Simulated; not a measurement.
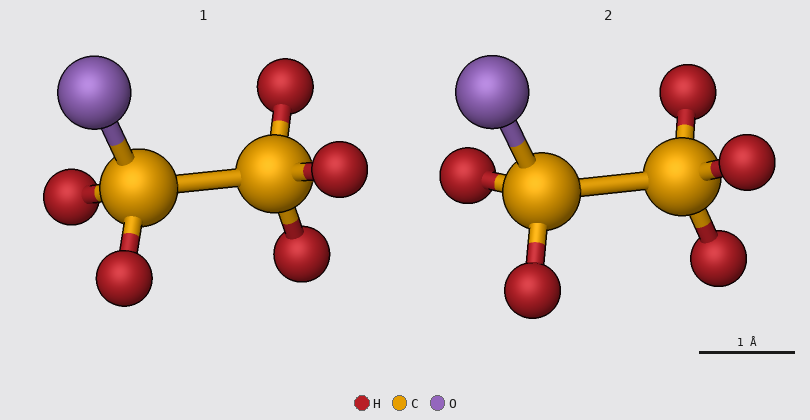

Two geometries of C2H5O (multiplicity 2) (started from a transition state, displaced along its imaginary mode), drawn at one scale. One is the start of a relaxation, the other its converged end. A ball-and-stick model, seen at a tilt.

Theory: UKS PBE0-D4/def2-TZVP. Settings: force threshold 0.005 eV/Å; at most 200 steps.

Which of the two is the end point?

Structure 1 is the relaxed one. The largest move after the best rigid fit is that of an H atom, 0.29 Å. By element the largest moves are H 0.29 Å, O 0.10 Å, C 0.05 Å. Among the contacts that change: C–H 1.047 → 1.109 Å, C–C 1.563 → 1.515 Å, C–H 1.144 → 1.108 Å, C–O 1.381 → 1.356 Å. Bond angles that change, for instance: H–C–O 86.6° → 106.6°, O–C–H 116.2° → 107.6°, H–C–H 110.6° → 102.4°. The energy falls by 0.439 eV in 9 accepted moves (12 points after the start). Largest force component: 2.3 eV/Å at the start, 0.0022 eV/Å at the end. The line search rejected the trial steps at points 4, 6, 8 of the run, counted from 0.

The PBE0-D4/def2-TZVP run behind this (8 atoms in its input) took 43 s of wall time on 2 threads (processor not recorded). The program was a development build.
